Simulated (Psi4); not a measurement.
**S2F2 (Difluorodisulfane): B3LYP/aug-cc-pVDZ (density fitting with cc-pvqz-jkfit, sweep point 5)**

What is the vertical ionisation energy of S2F2 (Difluorodisulfane) at B3LYP/aug-cc-pVDZ (density fitting with cc-pvqz-jkfit, sweep point 5)? 

The results are computed with Psi4 1.11.

2 further runs of the same task are left out: 2 set aside as unsound or not needed.

## 1. Starting point

S2F2 has 4 atoms, charge 0, and is taken as a singlet. As SMILES, `FSSF`. Geometry: relaxed at PBE0-D4/def2-TZVP.

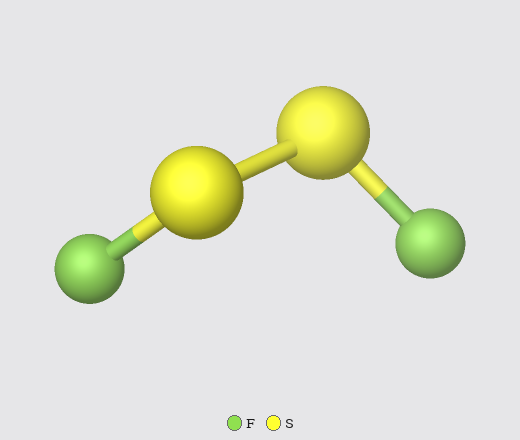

The structure, seen from a chosen angle (fluorine green, sulfur yellow).

## 2. The energy at B3LYP/aug-cc-pVDZ (density fitting with cc-pvqz-jkfit, sweep point 5)

calc.inp reads:

```
memory 1600 mb

molecule m {
  0 1
  F     -1.783750    -0.199930    -0.621590
  S     -0.467670     0.764150    -0.632370
  S      1.044990    -0.276390    -0.184720
  F      1.206410    -0.287820     1.438680
  symmetry c1
}

set puream true
set scf_type df
set dft_radial_points 99
set dft_spherical_points 590
set df_basis_scf cc-pvqz-jkfit

energy('b3lyp/aug-cc-pVDZ')
print_variables()
```

Launch:

```bash
psi4 -i calc.inp -o calc.out -n 1
```

calc.out:

```text
Psi4 1.11 release

   => Loading Basis Set <=

    Name: AUG-CC-PVDZ
    Role: ORBITAL
    Keyword: BASIS

         ---------------------------------------------------------
                                   SCF
                              RKS Reference
                        1 Threads,   1525 MiB Core
         ---------------------------------------------------------

  ==> Geometry <==

    Molecular point group: c1
    Full point group: C1

    Geometry (in Angstrom), charge = 0, multiplicity = 1:

       Center              X                  Y                   Z               Mass
    ------------   -----------------  -----------------  -----------------  -----------------
         F           -1.857219769958    -0.262007372986    -0.517601813373    18.998403162730
         S           -0.541139769958     0.702072627014    -0.528381813373    31.972071174400
         S            0.971520230042    -0.338467372986    -0.080731813373    31.972071174400
         F            1.132940230042    -0.349897372986     1.542668186627    18.998403162730

  Running in c1 symmetry.

  Rotational constants: A =      0.37924  B =      0.09241  C =      0.08556 [cm^-1]
  Rotational constants: A =  11369.40702  B =   2770.44703  C =   2565.10315 [MHz]
  Nuclear repulsion =  230.128319113788450

  Charge       = 0
  Multiplicity = 1
  Electrons    = 50
  Nalpha       = 25
  Nbeta        = 25

  ==> Algorithm <==

  SCF Algorithm Type is DF.
  DIIS enabled.
  MOM disabled.
  Fractional occupation disabled.
  Guess Type is SAD.
  Energy threshold   = 1.00e-06
  Density threshold  = 1.00e-06
  Integral threshold = 1.00e-12

  ==> Primary Basis <==

  Basis Set: AUG-CC-PVDZ
    Blend: AUG-CC-PVDZ
    Number of shells: 40
    Number of basis functions: 100
    Number of Cartesian functions: 108
    Spherical Harmonics?: true
    Max angular momentum: 2

  ==> DFT Potential <==

   => LibXC <=

    Version 7.1.2

   => Composite Functional: B3LYP <=

    B3LYP Hyb-GGA Exchange-Correlation Functional

    Deriv               =              1
    GGA                 =           TRUE
    Meta                =          FALSE

    Exchange Hybrid     =           TRUE
    MP2 Hybrid          =          FALSE

   => Exchange Functionals <=

    0.0800   Slater exchange
    0.7200         Becke 88

   => Exact (HF) Exchange <=

    0.2000               HF

   => Correlation Functionals <=

    0.1900   Vosko, Wilk & Nusair (VWN5_RPA)
    0.8100   Lee, Yang & Parr

   => LibXC Density Thresholds  <==

    XC_HYB_GGA_XC_B3LYP:  1.00E-15

   => Molecular Quadrature <=

    Radial Scheme          =       TREUTLER
    Pruning Scheme         =           NONE
    Nuclear Scheme         =       TREUTLER

    Blocking Scheme        =         OCTREE
    BS radius alpha        =              1
    Pruning alpha          =              1
    Radial Points          =             99
    Spherical Points       =            590
    Total Points           =         227435
    Total Blocks           =           1743
    Max Points             =            256
    Max Functions          =            100
    Weights Tolerance      =       1.00E-15

   => Loading Basis Set <=

    Name: CC-PVQZ-JKFIT
    Role: JKFIT
    Keyword: DF_BASIS_SCF

  ==> Integral Setup <==

  DFHelper Memory: AOs need 0.042 GiB; user supplied 0.558 GiB.
  SCF_SUBTYPE=INCORE selected. In-core MEM_DF algorithm will be used.
  Using in-core AOs.

  ==> MemDFJK: Density-Fitted J/K Matrices <==

    J tasked:                   Yes
    K tasked:                   Yes
    wK tasked:                   No
    Memory [MiB]:               570
    Algorithm:                 Core
    Schwarz Cutoff:           1E-12
    Mask sparsity (%):       1.9800
    Fitting Condition:        1E-10

   => Auxiliary Basis Set <=

  Basis Set: CC-PVQZ-JKFIT
    Blend: CC-PVQZ-JKFIT
    Number of shells: 136
    Number of basis functions: 508
    Number of Cartesian functions: 666
    Spherical Harmonics?: true
    Max angular momentum: 5

  Cached 100.0% of DFT collocation blocks in 0.560 [GiB].

  Minimum eigenvalue in the overlap matrix is 9.1837706301E-04.
  Reciprocal condition number of the overlap matrix is 1.6208707022E-04.
    Using symmetric orthogonalization.

  ==> Pre-Iterations <==

  SCF Guess: Superposition of Atomic Densities via on-the-fly atomic UHF (no occupation information).

   -------------------------
    Irrep   Nso     Nmo
   -------------------------
     A        100     100
   -------------------------
    Total     100     100
   -------------------------

  ==> Iterations <==

                           Total Energy        Delta E     RMS |[F,P]|

   @DF-RKS iter SAD:  -996.06869588423910   -9.96069e+02   0.00000e+00
   @DF-RKS iter   1:  -996.02217286134760    4.65230e-02   4.59803e-03 ADIIS/DIIS
   @DF-RKS iter   2:  -995.85164777872058    1.70525e-01   8.56991e-03 ADIIS/DIIS
   @DF-RKS iter   3:  -996.09045238158569   -2.38805e-01   7.53023e-04 ADIIS/DIIS
   @DF-RKS iter   4:  -996.09348436214032   -3.03198e-03   1.76589e-04 ADIIS/DIIS
   @DF-RKS iter   5:  -996.09366094355687   -1.76581e-04   3.41878e-05 DIIS
   @DF-RKS iter   6:  -996.09366716972511   -6.22617e-06   3.54678e-06 DIIS
   @DF-RKS iter   7:  -996.09366725295286   -8.32277e-08   1.19891e-06 DIIS
   @DF-RKS iter   8:  -996.09366726319593   -1.02431e-08   3.46641e-07 DIIS
  Energy and wave function converged.

  ==> Post-Iterations <==

   Electrons on quadrature grid:
      Ntotal   =   50.0000014505 ; deviation = 1.450e-06

    Orbital Energies [Eh]
    ---------------------

    Doubly Occupied:

       1A    -89.007786     2A    -89.007784     3A    -24.739495
       4A    -24.739487     5A     -8.061413     6A     -8.061324
       7A     -6.028060     8A     -6.027825     9A     -6.021654
      10A     -6.021066    11A     -6.014502    12A     -6.014500
      13A     -1.238559    14A     -1.234230    15A     -0.871695
      16A     -0.686266    17A     -0.563025    18A     -0.506406
      19A     -0.500219    20A     -0.473046    21A     -0.473044
      22A     -0.448617    23A     -0.368810    24A     -0.312607
      25A     -0.305212

    Virtual:

      26A     -0.073254    27A     -0.068620    28A     -0.021674
      29A      0.017938    30A      0.043702    31A      0.045885
      32A      0.054600    33A      0.062668    34A      0.088531
      35A      0.088854    36A      0.140868    37A      0.148709
      38A      0.164124    39A      0.180364    40A      0.205225
      41A      0.209898    42A      0.227447    43A      0.257644
      44A      0.257879    45A      0.259188    46A      0.296396
      47A      0.313360    48A      0.339853    49A      0.350167
      50A      0.363162    51A      0.429861    52A      0.473025
      53A      0.475573    54A      0.478293    55A      0.612249
      56A      0.630287    57A      0.678050    58A      0.690695
      59A      0.750489    60A      0.753384    61A      0.827653
      62A      0.842729    63A      0.854165    64A      0.861112
      65A      0.874295    66A      0.887202    67A      0.908391
      68A      0.957976    69A      0.970924    70A      1.001386
      71A      1.131232    72A      1.146375    73A      1.147540
      74A      1.199404    75A      1.230646    76A      1.282104
      77A      1.318311    78A      1.340693    79A      1.341778
      80A      1.404322    81A      1.411323    82A      1.442264
      83A      1.453470    84A      1.473437    85A      1.609471
      86A      1.653857    87A      1.869933    88A      1.907657
      89A      2.643528    90A      2.681049    91A      4.395966
      92A      4.400045    93A      4.431405    94A      4.432693
      95A      4.490628    96A      4.496911    97A      4.520225
      98A      4.562614    99A      4.573466   100A      4.577529

    Final Occupation by Irrep:
              A
    DOCC [    25 ]
    NA   [    25 ]
    NB   [    25 ]

  @DF-RKS Final Energy:  -996.09366726319593

   => Energetics <=

    Nuclear Repulsion Energy =            230.1283191137884501
    One-Electron Energy =               -1835.4301923009743405
    Two-Electron Energy =                 667.5187430419779275
    DFT Exchange-Correlation Energy =     -58.3105371179879484
    Empirical Dispersion Energy =           0.0000000000000000
    VV10 Nonlocal Energy =                  0.0000000000000000
    Total Energy =                       -996.0936672631959254

Computation Completed

Properties will be evaluated at   0.000000,   0.000000,   0.000000 [a0]

Properties computed using the SCF density matrix

 Multipole Moments:

 ------------------------------------------------------------------------------------
     Multipole            Electronic (a.u.)      Nuclear  (a.u.)        Total (a.u.)
 ------------------------------------------------------------------------------------

 L = 1.  Multiply by 2.5417464519 to convert [e a0] to [Debye]
 Dipole X            :         -0.3998995            0.6946095            0.2947099
 Dipole Y            :         -0.3378974            0.5868381            0.2489407
 Dipole Z            :          0.5660552           -0.9830746           -0.4170194
 Magnitude           :                                                    0.5680938

 ------------------------------------------------------------------------------------

	total time  =          9 seconds =       0.15 minutes

  Variable Map:
  ----------------------------------------------------------------------------
  "CURRENT ENERGY"              =>    -996.093667263196
  "CURRENT REFERENCE ENERGY"    =>    -996.093667263196
  "DD SOLVATION ENERGY"         =>       0.000000000000
  "DFT FUNCTIONAL TOTAL ENERGY" =>    -996.093667263196
  "DFT TOTAL ENERGY"            =>    -996.093667263196
  "DFT VV10 ENERGY"             =>       0.000000000000
  "DFT XC ENERGY"               =>     -58.310537117988
  "GRID ELECTRONS ALPHA"        =>      25.000000725243
  "GRID ELECTRONS BETA"         =>      25.000000725243
  "GRID ELECTRONS TOTAL"        =>      50.000001450487
  "NUCLEAR REPULSION ENERGY"    =>     230.128319113788
  "ONE-ELECTRON ENERGY"         =>   -1835.430192300974
  "PCM POLARIZATION ENERGY"     =>       0.000000000000
  "PE ENERGY"                   =>       0.000000000000
  "SCF ITERATION ENERGY"        =>    -996.093667263196
  "SCF ITERATIONS"              =>       8.000000000000
  "SCF TOTAL ENERGY"            =>    -996.093667263196
  "TWO-ELECTRON ENERGY"         =>     667.518743041978
  "XC GRID RADIAL POINTS"       =>      99.000000000000
  "XC GRID SPHERICAL POINTS"    =>     590.000000000000
  "XC GRID TOTAL POINTS"        =>  227435.000000000000

  Array Variable Map:
  ----------------------------------------------------------------------------
  "CURRENT DIPOLE"              =>       0.294709929667 ... -0.417019401376 1 by 3
  "SCF DIPOLE"                  =>       0.294709929667 ... -0.417019401376 1 by 3
  "SCF TOTAL ENERGIES"          =>    -996.068695884239 ... -996.093667263196 1 by 9

    Psi4 run time: 0:00:08.92
```

It took 11 s on 1 thread of Intel Xeon at 2.70GHz, shared host; peak memory 0.85 GiB.

(Part 1 of 2 ends here.)
